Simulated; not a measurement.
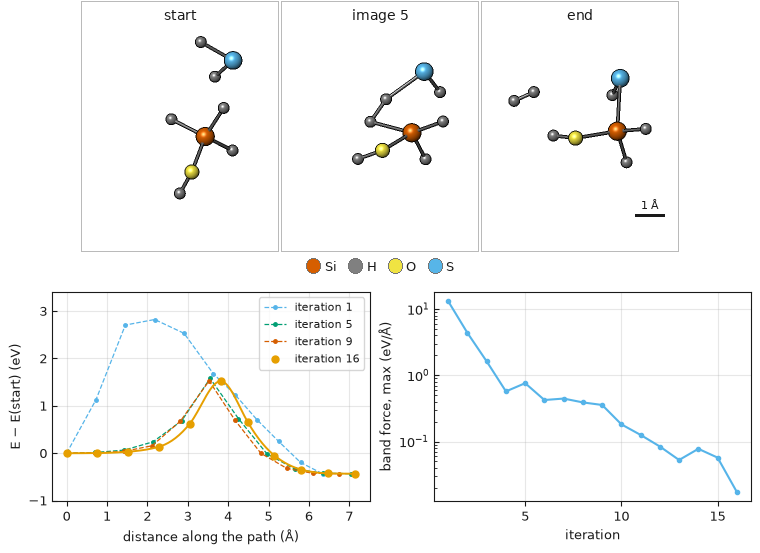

NEB run on SiH6SO, made up of SiH$_{4}$O and H2S. Images are numbered from 0 (start) to 10 (end). The plot follows the band through its iterations. Style: ball-and-stick. Shown from a free direction.

These are results of RKS PBE-D4/def2-SVP, not measurements. Set-up: 9 movable images; climbing image; force threshold 0.03 eV/Å; iteration limit 60; starting path through a guess of the saddle point.

### Judge this run.

The result is final at these settings. The band converged in 16 iterations. The largest component of the band force went from 13 to 0.017 eV/Å. The climbing image converged on the top of the path. Its vibrational analysis gives one imaginary mode (931i cm⁻¹), as a transition state must have. The first iteration put the highest image at 2.82 eV. The highest point, image 5, lies 1.52 eV above the start and 1.95 eV above the end; the end is at −0.43 eV relative to the start.

Limits of the set-up: the start holds two separate molecules, 3.0 Å apart at their closest, whose relative position is a soft coordinate.

Wall times: PBE-D4/def2-SVP vibrational analysis, 34 s; PBE-D4/def2-SVP path search (9 atoms), 2.4 min. They ran on 2 threads of Arm Neoverse V2. This isn't a like-for-like benchmark. The hosts were shared, and the program was a development build.
